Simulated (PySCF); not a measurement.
**Ways to converge the SCF of Tl2 (triplet)**

The same problem is solved with other solver options, one edit a run.

The runs use PySCF 2.14.0; each script names its method and basis.

### 1 The system as given

Tl2 (triplet): 2 atoms, charge 0, spin multiplicity 3.

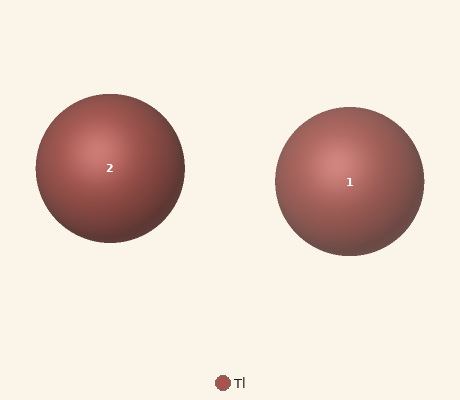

As it starts; thallium brown; atoms are numbered from 1 in the order of the file.

### 2 Base script

Contents of input.py:

```python
from pyscf import gto, scf
from pyscf.hessian import thermo

mol = gto.M(
    atom='Tl 0 0 0; Tl 0 0 2.574',
    basis='def2-svp',
    ecp={'Tl': 'def2-svp'},
    charge=0,
    spin=2,
    verbose=3,
)
mf = scf.UHF(mol)
mf.kernel()
hess = mf.Hessian().kernel()
print('wavenumber (cm^-1) =', thermo.harmonic_analysis(mol, hess)['freq_wavenumber'].round(1))
mf.dip_moment()
print('orbital energies (hartree):', [e[max(0, n-3):n+3].round(4) for e, n in zip(mf.mo_energy, mol.nelec)])
```

Started as:

```sh
> OMP_NUM_THREADS=1 python input.py
```

Its log is not repeated here.

In short: E(SCF) = -343.010096 Eh, ⟨S²⟩ = 2.024, μ = 0.00 D, wavenumbers 211 cm⁻¹.

The bond length is a typed value, not an optimised one, so the wavenumber is not that of the minimum. The triplet is typed in the script; nothing here shows that it is the ground state.

### 3 Smearing width 0.01 hartree

Run 1 changes smearing width: none → 0.01 hartree; step after the SCF: frequency → none.

Contents of input.py:

```python
from pyscf import gto, scf

mol = gto.M(
    atom='Tl 0 0 0; Tl 0 0 2.574',
    basis='def2-svp',
    ecp={'Tl': 'def2-svp'},
    charge=0,
    spin=2,
    verbose=3,
)
mf = scf.UHF(mol)
mf = scf.addons.smearing_(mf, sigma=0.01, method='fermi')
mf.kernel()
mf.dip_moment()
print('orbital energies (hartree):', [e[max(0, n-3):n+3].round(4) for e, n in zip(mf.mo_energy, mol.nelec)])
```

Started as:

```sh
> OMP_NUM_THREADS=1 python input.py
```

The log of the run:

```text
converged SCF energy = -342.893400202411  <S^2> = -1.4210855e-14  2S+1 = 1
Dipole moment(X, Y, Z, Debye): -0.00000,  0.00000,  0.00000
orbital energies (hartree): [array([-0.3832, -0.0993, -0.0993, -0.0104,  0.0599,  0.0599]), array([-0.8428, -0.5573, -0.3832, -0.0993, -0.0993, -0.0104])]
```

It took 1.2 s on 1 thread of Arm Neoverse V1, shared host.

Result: E(SCF) = -342.893400 Eh, ⟨S²⟩ = 0.000, μ = 0.00 D.

Smearing with one chemical potential does not keep the typed spin. The bond length is a typed value, not an optimised one. The energy is that at the smeared occupations, without the entropy term. Smearing with one chemical potential need not keep the typed spin, and ⟨S²⟩ has no meaning at fractional occupations. Both spins end with the same levels: the smearing has lost the typed open shell.

### 4 Initial guess core

Run 2 changes initial guess: minao → core.

input.py: that of step 2 with these lines changed.

```diff
@@ -12,2 +12,3 @@
 mf = scf.UHF(mol)
+mf.init_guess = 'core'
 mf.kernel()
```

Started as:

```sh
> OMP_NUM_THREADS=1 python input.py
```

The log of the run:

```text
WARN: HOMO -0.746287105126981 >= LUMO -0.751199222488039

converged SCF energy = -343.010096280119  <S^2> = 2.0237925  2S+1 = 3.0158199
wavenumber (cm^-1) = [211.1]
Dipole moment(X, Y, Z, Debye):  0.00000,  0.00000,  0.00000
orbital energies (hartree): [array([-0.4141, -0.2161, -0.216 , -0.0192,  0.0407,  0.0646]), array([-0.8138, -0.5151, -0.3391, -0.0023,  0.0207,  0.0375])]
```

It took 22 s on 1 thread of Arm Neoverse V1, shared host.

This run: E(SCF) = -343.010096 Eh (no change), ⟨S²⟩ = 2.024, μ = 0.00 D, wavenumbers 211 cm⁻¹.

### 5 DIIS space 2

Run 3 changes DIIS space: default → 2.

input.py: that of step 2 with these lines changed.

```diff
@@ -12,2 +12,3 @@
 mf = scf.UHF(mol)
+mf.diis_space = 2
 mf.kernel()
```

Started as:

```sh
> OMP_NUM_THREADS=1 python input.py
```

The log of the run:

```text
WARN: HOMO -0.746287105126981 >= LUMO -0.751199222488039

converged SCF energy = -343.010096280082  <S^2> = 2.0237902  2S+1 = 3.0158184
wavenumber (cm^-1) = [211.1]
Dipole moment(X, Y, Z, Debye):  0.00000,  0.00000,  0.00000
orbital energies (hartree): [array([-0.4141, -0.2161, -0.216 , -0.0192,  0.0407,  0.0646]), array([-0.8138, -0.5151, -0.3391, -0.0023,  0.0207,  0.0375])]
```

Wall time 22 s (1 thread of Arm Neoverse V1, shared host).

Outcome: E(SCF) = -343.010096 Eh (no change), ⟨S²⟩ = 2.024, μ = 0.00 D, wavenumbers 211 cm⁻¹.

### 6 Smearing width 0.05 hartree

Run 4 changes smearing width: none → 0.05 hartree; step after the SCF: frequency → none.

Contents of input.py:

```python
from pyscf import gto, scf

mol = gto.M(
    atom='Tl 0 0 0; Tl 0 0 2.574',
    basis='def2-svp',
    ecp={'Tl': 'def2-svp'},
    charge=0,
    spin=2,
    verbose=3,
)
mf = scf.UHF(mol)
mf = scf.addons.smearing_(mf, sigma=0.05, method='fermi')
mf.kernel()
mf.dip_moment()
print('orbital energies (hartree):', [e[max(0, n-3):n+3].round(4) for e, n in zip(mf.mo_energy, mol.nelec)])
```

Started as:

```sh
> OMP_NUM_THREADS=1 python input.py
```

The log of the run:

```text
converged SCF energy = -342.835410974165  <S^2> = -4.2632564e-14  2S+1 = 1
Dipole moment(X, Y, Z, Debye): -0.00000,  0.00000,  0.00000
orbital energies (hartree): [array([-0.3873, -0.0773, -0.0773, -0.0531,  0.0543,  0.0543]), array([-0.8438, -0.5644, -0.3873, -0.0773, -0.0773, -0.0531])]
```

It took 1.3 s on 1 thread of Arm Neoverse V1, shared host.

Result: E(SCF) = -342.835411 Eh, ⟨S²⟩ = 0.000, μ = 0.00 D.

Smearing with one chemical potential does not keep the typed spin. The bond length is a typed value, not an optimised one. The energy is that at the smeared occupations, without the entropy term. Smearing with one chemical potential need not keep the typed spin, and ⟨S²⟩ has no meaning at fractional occupations. Both spins end with the same levels: the smearing has lost the typed open shell.

### 7 Initial guess mod_huckel

Run 5 changes initial guess: minao → mod_huckel.

input.py: that of step 2 with these lines changed.

```diff
@@ -12,2 +12,3 @@
 mf = scf.UHF(mol)
+mf.init_guess = 'mod_huckel'
 mf.kernel()
```

Started as:

```sh
> OMP_NUM_THREADS=1 python input.py
```

The log of the run:

```text
WARN: HOMO -0.00493002731755627 >= LUMO -0.00493002731755695

converged SCF energy = -343.013637551661  <S^2> = 2.0117573  2S+1 = 3.007828
wavenumber (cm^-1) = [195.6]
Dipole moment(X, Y, Z, Debye):  0.00000, -0.00000,  0.00000
orbital energies (hartree): [array([-0.3925, -0.2165, -0.2165, -0.0121,  0.0389,  0.0389]), array([-0.8306, -0.51  , -0.3589,  0.0036,  0.0229,  0.0229])]
```

Wall time 22 s (1 thread of Arm Neoverse V1, shared host).

This run: E(SCF) = -343.013638 Eh (-0.0964 eV from the base), ⟨S²⟩ = 2.012, μ = 0.00 D, wavenumbers 196 cm⁻¹.

### 8 Damping 0.95

Run 6 changes damping: none → 0.95.

input.py: that of step 2 with these lines changed.

```diff
@@ -12,2 +12,4 @@
 mf = scf.UHF(mol)
+mf.damp = 0.95
+mf.diis_start_cycle = 8
 mf.kernel()
```

Started as:

```sh
> OMP_NUM_THREADS=1 python input.py
```

The log of the run:

```text
WARN: HOMO -0.746287105126981 >= LUMO -0.751199222488039

converged SCF energy = -343.01009628012  <S^2> = 2.0237925  2S+1 = 3.0158199
wavenumber (cm^-1) = [211.1]
Dipole moment(X, Y, Z, Debye): -0.00000, -0.00000, -0.00000
orbital energies (hartree): [array([-0.4141, -0.2161, -0.216 , -0.0192,  0.0407,  0.0646]), array([-0.8138, -0.5151, -0.3391, -0.0023,  0.0207,  0.0375])]
```

It took 22 s on 1 thread of Arm Neoverse V1, shared host.

Result: E(SCF) = -343.010096 Eh (no change), ⟨S²⟩ = 2.024, μ = 0.00 D, wavenumbers 211 cm⁻¹.

The script also starts DIIS later, which adds to the count of cycles.

### 9 All runs together

```tsv
run	E(SCF) (hartree)	from base (eV)	after the SCF
base	-343.010096	0	highest mode 211 cm⁻¹
smearing width 0.01 hartree	-342.893400	not comparable	n/a
initial guess core	-343.010096	0.0000	highest mode 211 cm⁻¹
DIIS space 2	-343.010096	0.0000	highest mode 211 cm⁻¹
smearing width 0.05 hartree	-342.835411	not comparable	n/a
initial guess mod_huckel	-343.013638	-0.0964	highest mode 196 cm⁻¹
damping 0.95	-343.010096	0.0000	highest mode 211 cm⁻¹
```

Wall time on 1 thread of Arm Neoverse V1, shared host, start-up included: base 22 s; smearing width 0.01 hartree 1.2 s; initial guess core 22 s; DIIS space 2 22 s; smearing width 0.05 hartree 1.3 s; initial guess mod_huckel 22 s; damping 0.95 22 s.

In words: With initial guess core or DIIS space 2 or damping 0.95 the SCF ends at the base energy. PySCF falls back to minao for a guess that it doesn't know or can't read, so that run repeats the base. With initial guess mod_huckel the SCF ends in another solution, 0.10 eV lower: the path to self-consistency decides the state here.
